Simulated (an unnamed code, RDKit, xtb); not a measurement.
# Which structure has the formula GeSiNH2F2?, part 2 of 2

Only the formula GeSiNH2F2 is given (odd number of electrons). Aim: find the structure of lowest free energy at 298.15 K, then its properties.

xtb, the unnamed code and PySCF; isolated molecules.

## (10) Energies at the top level

Each finalist gets a single point at CCSD(T)/def2-SVP + MP2/def2-TZVPP - MP2/def2-SVP.

c383b, CCSD(T)/def2-SVP:

Input file input.yaml:

```yaml
crystal:
  periodic: [false, false, false]
  atoms:
    - symbol: F
      position_ang: [-3.749636, 0.017328, -1.376553]
    - symbol: F
      position_ang: [-3.206483, -2.327037, -0.503236]
    - symbol: Ge
      position_ang: [-1.934018, -2.049012, -4.304690]
    - symbol: N
      position_ang: [-1.839605, -1.429300, -2.695706]
    - symbol: Si
      position_ang: [-2.552417, -1.037100, -1.199479]
    - symbol: H
      position_ang: [-1.539091, -0.465852, -0.296128]
    - symbol: H
      position_ang: [-0.434757, -1.915480, -4.873365]
basis:
  gaussian:
    orbitals: def2-SVP
magnetization:
  spin_polarized: true
  initial_magnetization: 1
correlation:
  method: ccsd_t
  frozen_orbitals: {Si: 5, H: 0, Ge: 9, F: 1, "N": 1}
scf:
  omitted_lower_state_checks: [cluster_reference]
```

Launch:

```
$ dft run input.yaml --threads 2 --pin off --max-ram 4350MiB --events-out events.jsonl --progress --plain --runs-dir runs
```

What it wrote, shortened:

```text
Warning: RAYON_NUM_THREADS=2 ignored (pool sized by the plan → 2); use --threads N
Functional definition: HF
  name "HF"
[...]
980 factors; integrals over basis functions are off by at most 1.2e-3 eV
[...]
mean field -71248.31986628 eV, -2618.3274612402 hartree, gradient 1.9e-6 eV, S^2 0.800337; 7 other end points of the search recorded, 0 dependent functions left out
17 core orbitals not correlated: weight in the atoms' cores, before any rotation towards them, 1.000 or more for the frozen orbitals, at most 0.000 for the correlated occupied ones
reference -71248.31986628 eV, -2618.3274612402 hartree; 20, 19 occupied and 65, 66 virtual orbitals, 980 factors
second order -22.02499459 eV of doubles, -0.00000000 eV of singles
cycle   1  -21.90592251 eV  change    1.2e-1 eV  update   1.4e-1
[...]
cycle  13  -22.91333497 eV  change    3.4e-5 eV  update   4.4e-5
perturbative correction -0.59969834 eV, -0.0220385074 hartree
Total energy: -71271.83289959 eV, -2619.1915492764 hartree
Checks for a lower state left out: cluster_reference
```

Run time: 32 s. Hardware: 2 threads of Intel Xeon 6975P-C (Granite Rapids), shared host; peak memory 0.93 GiB.

## (11) c383b at MP2/def2-TZVPP

Input file input.yaml:

```yaml
crystal:
  periodic: [false, false, false]
  atoms:
    - {symbol: F, position_ang: [-3.749636, 0.017328, -1.376553]}
    - {symbol: F, position_ang: [-3.206483, -2.327037, -0.503236]}
    - {symbol: Ge, position_ang: [-1.934018, -2.049012, -4.304690]}
    - {symbol: N, position_ang: [-1.839605, -1.429300, -2.695706]}
    - {symbol: Si, position_ang: [-2.552417, -1.037100, -1.199479]}
    - {symbol: H, position_ang: [-1.539091, -0.465852, -0.296128]}
    - {symbol: H, position_ang: [-0.434757, -1.915480, -4.873365]}
basis:
  gaussian: {orbitals: def2-TZVPP}
magnetization: {spin_polarized: true, initial_magnetization: 1}
correlation: {method: mp2, frozen_orbitals: {Si: 5, H: 0, Ge: 9, F: 1, "N": 1}}
```

Launch:

```
$ dft run input.yaml --threads 2 --pin off --max-ram 4350MiB --events-out events.jsonl --progress --plain --runs-dir runs
```

What it wrote, shortened:

```text
Warning: RAYON_NUM_THREADS=2 ignored (pool sized by the plan → 2); use --threads N
Functional definition: HF
  name "HF"
[...]
1333 factors; integrals over basis functions are off by at most 9.6e-4 eV
[...]
mean field -71267.59136482 eV, -2619.0356757486 hartree, gradient 5.1e-6 eV, S^2 0.804159; 8 other end points of the search recorded, 0 dependent functions left out
17 core orbitals not correlated: weight in the atoms' cores, before any rotation towards them, 1.000 or more for the frozen orbitals, at most 0.000 for the correlated occupied ones
reference -71267.59136482 eV, -2619.0356757486 hartree; 20, 19 occupied and 174, 175 virtual orbitals, 1333 factors
second order -27.69981275 eV of doubles, -0.00000000 eV of singles
Total energy: -71295.29117756 eV, -2620.0536250914 hartree
```

Wall time 32 s (2 threads of Intel Xeon 6975P-C (Granite Rapids), shared host); peak memory 0.68 GiB.

## (12) c540a at CCSD(T)/def2-SVP

Input file input.yaml:

```yaml
crystal:
  periodic: [false, false, false]
  atoms:
    - {symbol: F, position_ang: [-1.613069, -1.225236, 1.556978]}
    - {symbol: F, position_ang: [-1.619602, -2.158658, -2.934263]}
    - {symbol: Ge, position_ang: [-3.330388, -2.277564, -2.457914]}
    - {symbol: "N", position_ang: [-2.944612, -1.965354, -0.667400]}
    - {symbol: Si, position_ang: [-1.353148, -1.732133, 0.033297]}
    - {symbol: H, position_ang: [-0.626568, -0.649859, -0.699367]}
    - {symbol: H, position_ang: [-3.720784, -2.042861, -0.010935]}
basis:
  gaussian: {orbitals: def2-SVP}
magnetization: {spin_polarized: true, initial_magnetization: 1}
correlation: {method: ccsd_t, frozen_orbitals: {Si: 5, H: 0, Ge: 9, F: 1, "N": 1}}
scf: {omitted_lower_state_checks: [cluster_reference]}
```

Launch:

```
$ dft run input.yaml --threads 2 --pin off --max-ram 4350MiB --events-out events.jsonl --progress --plain --runs-dir runs
```

What it wrote, shortened:

```text
Warning: RAYON_NUM_THREADS=2 ignored (pool sized by the plan → 2); use --threads N
Functional definition: HF
  name "HF"
[...]
984 factors; integrals over basis functions are off by at most 1.1e-3 eV
[...]
mean field -71248.34302923 eV, -2618.3283124629 hartree, gradient 3.2e-6 eV, S^2 0.754697; 2 other end points of the search recorded, 0 dependent functions left out
17 core orbitals not correlated: weight in the atoms' cores, before any rotation towards them, 1.000 or more for the frozen orbitals, at most 0.000 for the correlated occupied ones
reference -71248.34302923 eV, -2618.3283124629 hartree; 20, 19 occupied and 65, 66 virtual orbitals, 984 factors
second order -22.36723646 eV of doubles, -0.00000000 eV of singles
cycle   1  -22.07346056 eV  change    2.9e-1 eV  update   1.3e-1
[...]
cycle  11  -22.84437055 eV  change    1.2e-5 eV  update   3.7e-5
perturbative correction -0.56953212 eV, -0.0209299194 hartree
Total energy: -71271.75693191 eV, -2619.1887575156 hartree
Checks for a lower state left out: cluster_reference
```

Wall time 25 s (2 threads of Intel Xeon 6975P-C (Granite Rapids), shared host); peak memory 0.93 GiB.

## (13) The ranking

Energies in kcal/mol from c383b; G adds the thermal terms to the CCSD(T)/def2-SVP + MP2/def2-TZVPP - MP2/def2-SVP energy. The columns left of the relaxed level are at the tight-binding geometries, except for labels with r, relaxed at the screening level.

```
 label               SMILES     spin  r2SCAN-D4/def2-SVP  B3LYP/6-31G*  HF/def2-SVP  MP2/def2-SVP  CCSD(T)/def2-SVP + MP2/def2-TZVPP - MP2/def2-SVP    G  share at equilibrium     T1
 c383b   F[SiH](F)[N]=[GeH]  doublet                 0.0           0.0          0.0           0.0                                               0.0  0.0               100.0 %  0.038
c374ar  F[Si]1(F)[NH][GeH]1  doublet                -2.0           5.0         11.0          -4.9                                               1.4  4.6               < 0.1 %  0.018
 c510c    F[SiH][NH][Ge][F]  doublet                 1.7           4.2         -0.3          -7.9                                               3.5  5.9               < 0.1 %  0.016
 c540a    F[SiH][NH][Ge][F]  doublet                 0.6           4.1         -0.5          -8.4                                               3.6  6.1               < 0.1 %  0.016
```

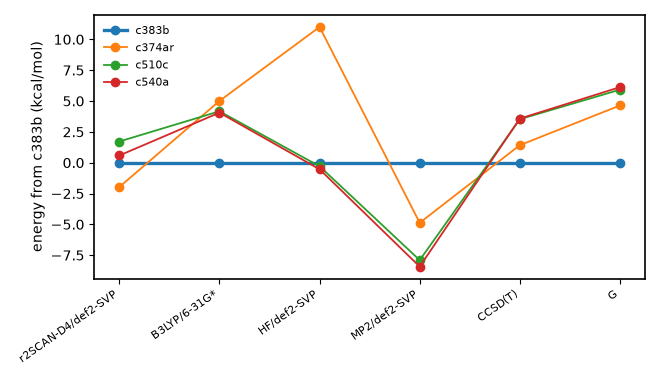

The finalists at each level, measured from c383b.

Lowest found: c383b, `F[SiH](F)[N]=[GeH]`, a doublet of point group Cs. Bond lengths: Ge3–N4 1.727 Å, F1–Si5 1.605 Å, F2–Si5 1.605 Å, N4–Si5 1.703 Å, Si5–H6 1.473 Å, Ge3–H7 1.609 Å. Angles: Ge3–N4–Si5 151.4°, F1–Si5–F2 105.8°, F1–Si5–N4 111.5°, F2–Si5–N4 111.5°, N4–Ge3–H7 104.4°, F1–Si5–H6 109.0°, F2–Si5–H6 109.0°, N4–Si5–H6 109.9°.

```xyz
7

F    -3.7496    0.0173   -1.3766
F    -3.2065   -2.3270   -0.5032
Ge   -1.9340   -2.0490   -4.3047
N    -1.8396   -1.4293   -2.6957
Si   -2.5524   -1.0371   -1.1995
H    -1.5391   -0.4659   -0.2961
H    -0.4348   -1.9155   -4.8734
```

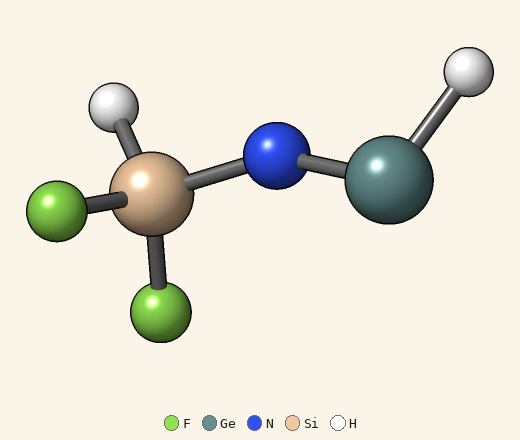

The lowest structure found, seen from a chosen angle (fluorine green, germanium teal, nitrogen blue, silicon light orange, hydrogen white).

## (14) Density, orbitals and dipole (PBE0/def2-TZVPD)

Input file input.yaml:

```yaml
crystal:
  periodic: [false, false, false]
  atoms:
    - {symbol: F, position_ang: [-3.749636, 0.017328, -1.376553]}
    - {symbol: F, position_ang: [-3.206483, -2.327037, -0.503236]}
    - {symbol: Ge, position_ang: [-1.934018, -2.049012, -4.304690]}
    - {symbol: N, position_ang: [-1.839605, -1.429300, -2.695706]}
    - {symbol: Si, position_ang: [-2.552417, -1.037100, -1.199479]}
    - {symbol: H, position_ang: [-1.539091, -0.465852, -0.296128]}
    - {symbol: H, position_ang: [-0.434757, -1.915480, -4.873365]}
basis:
  gaussian: {orbitals: def2-TZVPD}
output: {forces: true, orbitals: {seedname: orbitals}}
hamiltonian: {xc: {name: PBE0}}
magnetization: {spin_polarized: true, initial_magnetization: 1}
```

Launch:

```
$ dft run input.yaml --threads 2 --pin off --max-ram 4350MiB --events-out events.jsonl --progress --plain --runs-dir runs
```

What it wrote, shortened:

```text
Warning: RAYON_NUM_THREADS=2 ignored (pool sized by the plan → 2); use --threads N
Functional definition: PBE0
  name "PBE0"
[...]
1397 factors; their error is unknown
[...]
mean field -71340.83812518 eV, -2621.7274445436 hartree, gradient 3.7e-5 eV, S^2 0.761217; 0 other end points of the search recorded, 0 dependent functions left out
[...]
reference -71340.83816892 eV, -2621.7274461509 hartree; 37, 36 occupied and 195, 196 virtual orbitals, 1397 factors
[...]
Atom 2 at    -1.934018    -2.049012    -4.304690 Å, force     0.272226     0.262790     0.538659 eV/Å
Atom 3 at    -1.839605    -1.429300    -2.695706 Å, force    -0.242142    -0.088819    -0.088773 eV/Å
Atom 4 at    -2.552417    -1.037100    -1.199479 Å, force    -0.318671    -0.213746    -0.376113 eV/Å
Atom 5 at    -1.539091    -0.465852    -0.296128 Å, force    -0.102792    -0.021296     0.006858 eV/Å
Atom 6 at    -0.434757    -1.915480    -4.873365 Å, force    -0.230899    -0.043008     0.027146 eV/Å
Dipole moment:     0.321209    -0.147123    -0.595845 e Å
```

Run time: 11 s. Hardware: 2 threads of Intel Xeon 6975P-C (Granite Rapids), shared host; peak memory 0.91 GiB.

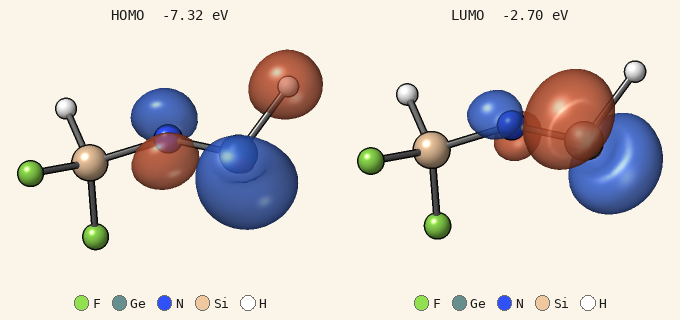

Frontier orbitals of this run (spin up), surfaces at ±0.2 Å^-3/2.

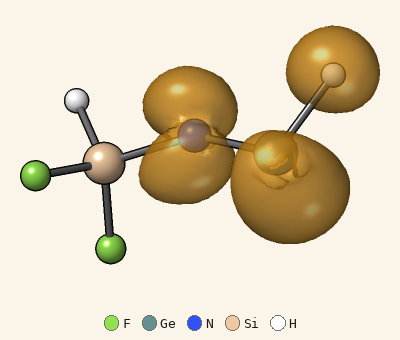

Spin density, surfaces at ±0.03 e/Å³.

## (15) Frequencies after a tight-binding relaxation (GFN2-xTB)

Input file start.xyz:

```xyz
7
c383b
F     -3.749636     0.017328    -1.376553
F     -3.206483    -2.327037    -0.503236
Ge    -1.934018    -2.049012    -4.304690
N     -1.839605    -1.429300    -2.695706
Si    -2.552417    -1.037100    -1.199479
H     -1.539091    -0.465852    -0.296128
H     -0.434757    -1.915480    -4.873365
```

Launch:

```
$ xtb start.xyz --gfn 2 --ohess tight --uhf 1
```

What it wrote, shortened:

```text
[...]
         ::                     SUMMARY                     ::
         :::::::::::::::::::::::::::::::::::::::::::::::::::::
         :: total energy             -17.175019421772 Eh    ::
         :: gradient norm              0.000146885906 Eh/a0 ::
         :: HOMO-LUMO gap              3.175282280038 eV    ::
         ::.................................................::
         :: SCC energy               -17.251054969204 Eh    ::
         :: -> isotropic ES            0.040465421477 Eh    ::
         :: -> anisotropic ES          0.001516171146 Eh    ::
         :: -> anisotropic XC          0.000189297373 Eh    ::
         :: -> dispersion             -0.004668450773 Eh    ::
         :: repulsion energy           0.076035547432 Eh    ::
         :: add. restraining           0.000000000000 Eh    ::
         :: total charge               0.000000000000 e     ::
         :::::::::::::::::::::::::::::::::::::::::::::::::::::
[...]
          | TOTAL ENERGY              -17.175019421767 Eh   |
          | TOTAL ENTHALPY            -17.144318436864 Eh   |
          | TOTAL FREE ENERGY         -17.186125428517 Eh   |
          | GRADIENT NORM               0.000146738523 Eh/α |
[...]
```

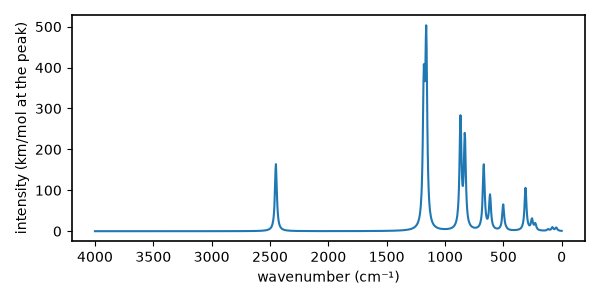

Harmonic infrared spectrum, unscaled, lines broadened by 10 cm⁻¹.

## (16) The cation at the same geometry (PBE0/def2-TZVPD)

Input file input.yaml:

```yaml
crystal:
  periodic: [false, false, false]
  atoms:
    - symbol: F
      position_ang: [-3.749636, 0.017328, -1.376553]
    - symbol: F
      position_ang: [-3.206483, -2.327037, -0.503236]
    - symbol: Ge
      position_ang: [-1.934018, -2.049012, -4.304690]
    - symbol: N
      position_ang: [-1.839605, -1.429300, -2.695706]
    - symbol: Si
      position_ang: [-2.552417, -1.037100, -1.199479]
    - symbol: H
      position_ang: [-1.539091, -0.465852, -0.296128]
    - symbol: H
      position_ang: [-0.434757, -1.915480, -4.873365]
basis:
  gaussian: {orbitals: def2-TZVPD}
total_charge: 1
hamiltonian: {xc: pbe0}
```

Launch:

```
$ dft run input.yaml --threads 2 --pin off --max-ram 4350MiB --events-out events.jsonl --progress --plain --runs-dir runs
```

What it wrote, shortened:

```text
Warning: RAYON_NUM_THREADS=2 ignored (pool sized by the plan → 2); use --threads N
Functional definition: PBE0
  name "PBE0"
[...]
1397 factors; their error is unknown
[...]
mean field -71331.35618511 eV, -2621.3789896728 hartree, gradient 4.8e-5 eV, S^2 0.000000; 0 other end points of the search recorded, 0 dependent functions left out
reference -71331.35622684 eV, -2621.3789912066 hartree; 36, 36 occupied and 196, 196 virtual orbitals, 1397 factors
Total energy: -71331.35622684 eV, -2621.3789912066 hartree
```

Run time: 4.2 s. Hardware: 2 threads of Intel Xeon 6975P-C (Granite Rapids), shared host.

Difference from the parent: 9.48 eV. Only this spin of the product was run; a higher spin can lie lower.

## (17) The anion at the same geometry (PBE0/def2-TZVPD)

Input file input.yaml:

```yaml
basis:
  gaussian: {orbitals: def2-TZVPD}
crystal:
  periodic: [false, false, false]
  atoms:
    - {symbol: F, position_ang: [-3.749636, 0.017328, -1.376553]}
    - {symbol: F, position_ang: [-3.206483, -2.327037, -0.503236]}
    - {symbol: Ge, position_ang: [-1.934018, -2.049012, -4.304690]}
    - {symbol: N, position_ang: [-1.839605, -1.429300, -2.695706]}
    - {symbol: Si, position_ang: [-2.552417, -1.037100, -1.199479]}
    - {symbol: H, position_ang: [-1.539091, -0.465852, -0.296128]}
    - {symbol: H, position_ang: [-0.434757, -1.915480, -4.873365]}
total_charge: -1
hamiltonian: {xc: {name: PBE0}}
scf: {lower_state_search: "off"}
```

Launch:

```
$ dft run input.yaml --threads 2 --pin off --max-ram 4350MiB --events-out events.jsonl --progress --plain --runs-dir runs
```

What it wrote, shortened:

```text
Warning: RAYON_NUM_THREADS=2 ignored (pool sized by the plan → 2); use --threads N
Functional definition: PBE0
  name "PBE0"
[...]
1397 factors; their error is unknown
[...]
mean field -71343.16149860 eV, -2621.8128269417 hartree, gradient 5.5e-6 eV, S^2 0.000000; 0 other end points of the search recorded, 0 dependent functions left out
reference -71343.16154230 eV, -2621.8128285478 hartree; 37, 37 occupied and 195, 195 virtual orbitals, 1397 factors
Total energy: -71343.16154230 eV, -2621.8128285478 hartree
Checks for a lower state left out: stability, starts, cluster_reference, orbital_swaps, neighbouring_geometries, increment
```

Run time: 3.3 s. Hardware: 2 threads of Intel Xeon 6975P-C (Granite Rapids), shared host.

Parent less the species with the added electron: 2.32 eV.

## (18) The quartet at the same geometry (PBE0/def2-TZVPD)

Input file input.yaml:

```yaml
crystal:
  periodic: [false, false, false]
  atoms:
    - symbol: F
      position_ang: [-3.749636, 0.017328, -1.376553]
    - symbol: F
      position_ang: [-3.206483, -2.327037, -0.503236]
    - symbol: Ge
      position_ang: [-1.934018, -2.049012, -4.304690]
    - symbol: N
      position_ang: [-1.839605, -1.429300, -2.695706]
    - symbol: Si
      position_ang: [-2.552417, -1.037100, -1.199479]
    - symbol: H
      position_ang: [-1.539091, -0.465852, -0.296128]
    - symbol: H
      position_ang: [-0.434757, -1.915480, -4.873365]
basis:
  gaussian:
    orbitals: def2-TZVPD
total_charge: 0
magnetization:
  spin_polarized: true
  initial_magnetization: 3
hamiltonian:
  xc: pbe0
```

Launch:

```
$ dft run input.yaml --threads 2 --pin off --max-ram 4350MiB --events-out events.jsonl --progress --plain --runs-dir runs
```

What it wrote, shortened:

```text
Warning: RAYON_NUM_THREADS=2 ignored (pool sized by the plan → 2); use --threads N
Functional definition: PBE0
  name "PBE0"
[...]
1397 factors; their error is unknown
[...]
mean field -71337.74976720 eV, -2621.6139494810 hartree, gradient 1.5e-5 eV, S^2 3.758195; 2 other end points of the search recorded, 0 dependent functions left out
reference -71337.74981193 eV, -2621.6139511250 hartree; 38, 35 occupied and 194, 197 virtual orbitals, 1397 factors
Total energy: -71337.74981193 eV, -2621.6139511250 hartree
```

It took 21 s on 2 threads of Intel Xeon 6975P-C (Granite Rapids), shared host; peak memory 1.3 GiB.

It lies 3.09 eV above the doublet.

## (19) Outcome

What follows sums up all 2 parts.

| quantity | value |
| --- | --- |
| lowest structure found | F[SiH](F)[N]=[GeH], doublet, Cs |
| next finalist | F[Si]1(F)[NH][GeH]1, doublet, 4.6 kcal/mol higher in G |
| share at equilibrium, among the finalists | 100.0 % |
| funnel | 140 starts, 70 minima at GFN2-xTB, 17 screening runs, 5 rescued, 6 relaxed, 4 ranked |
| harmonic wavenumbers, lowest and highest (B3LYP/6-31G*) | 19 and 2341 cm⁻¹ |
| rotational constants, same geometry | 0.2025, 0.03507, 0.0323 cm⁻¹ |
| dipole moment (PBE0/def2-TZVPD) | 3.33 D |
| HOMO energy (highest over α and β) (PBE0/def2-TZVPD) | -7.32 eV |
| LUMO energy (lowest over α and β) (PBE0/def2-TZVPD) | -4.18 eV |
| vertical ionisation energy (to the singlet cation) | 9.48 eV |
| vertical electron affinity | 2.32 eV |
| vertical quartet less doublet | +3.09 eV |

What this shows: `F[SiH](F)[N]=[GeH]` comes out lowest. The margin of 4.6 kcal/mol over the next finalist is beyond the usual error of the last level; it says nothing of structures that weren't ranked. B3LYP/6-31G* already puts its bonding pattern lowest among the structures in one piece; r2SCAN-D4/def2-SVP favours the doublet F[Si]1(F)[NH][GeH]1; HF/def2-SVP and MP2/def2-SVP favour the doublet F[SiH][NH][Ge][F]. 19 minima inside the window were never screened. The search is not exhaustive (a finite list of starts, one conformer a finalist), so a lower isomer can't be ruled out. Patterns outside the rules of the enumeration were met only by chance.
